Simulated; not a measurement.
Input file:

```
crystal:
  periodic: [false, false, false]
  atoms:
    - {symbol: C, position_ang: [-1.146025, -1.302659, 0.702600]}
    - {symbol: C, position_ang: [-1.856444, -0.178416, 0.968665]}
    - {symbol: Li, position_ang: [-0.528902, 1.915203, -0.610746]}
    - {symbol: O, position_ang: [-1.528124, 0.998339, 0.407625]}
    - {symbol: Zn, position_ang: [0.082255, -0.473416, -0.473217]}
    - {symbol: H, position_ang: [-1.390226, -2.262297, 1.141712]}
    - {symbol: H, position_ang: [0.831159, 0.650403, -1.349210]}
    - {symbol: H, position_ang: [-2.724422, -0.145980, 1.640180]}
basis:
  gaussian:
    orbitals: def2-TZVPD
hamiltonian:
  xc: pbe0
output: {forces: true, orbitals: {seedname: orbitals}}
total_charge: 0
```

Run with:

```sh
dft run input.yaml --threads 1 --pin off --max-ram 2610MiB --events-out events.jsonl --progress --plain --runs-dir runs
```

Geometry: B3LYP/6-31G*.

All numbers below come from an electronic-structure code, isolated molecule in a Gaussian basis; Kohn-Sham density functional theory, functional PBE0.

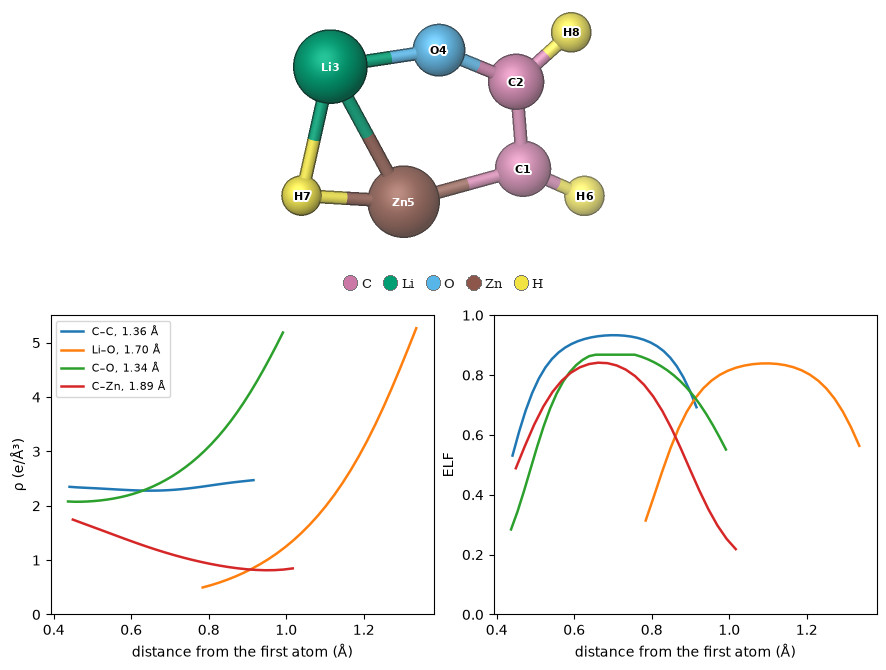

C2H3LiOZn. Total electron density and ELF along straight lines between neighbouring atoms. The curves leave out the atomic cores. The structure is drawn too.

Compare the contacts.

Answer. C–C (1.36 Å): ρ is about 2.3 e/Å³ halfway; the ELF peaks at about 0.95 between the atoms (localised, covalent bonding).
Li–O (1.70 Å): ρ at the midpoint is about 0.64 e/Å³; the ELF peaks at about 0.85 in the valence shell of O, 0.6 Å from its nucleus, and falls to about 0.20 next to Li (a closed-shell, largely ionic contact).
C–O (1.34 Å): the density is about 2.4 e/Å³ at the midpoint, with its minimum of 2.1 e/Å³ about 0.5 Å from C; the ELF peaks at about 0.85 between the atoms (a polar covalent bond).
C–Zn (1.89 Å): ρ is about 0.81 e/Å³ halfway; the ELF peaks at about 0.85 in the valence shell of C, 0.7 Å from its nucleus, and is about 0.35 at the midpoint.

Timing: the run behind this (8 atoms in its input) took 5.1 s on one thread of AMD EPYC 9R45 (Zen 5). The host was shared with other jobs. The program was a development build.
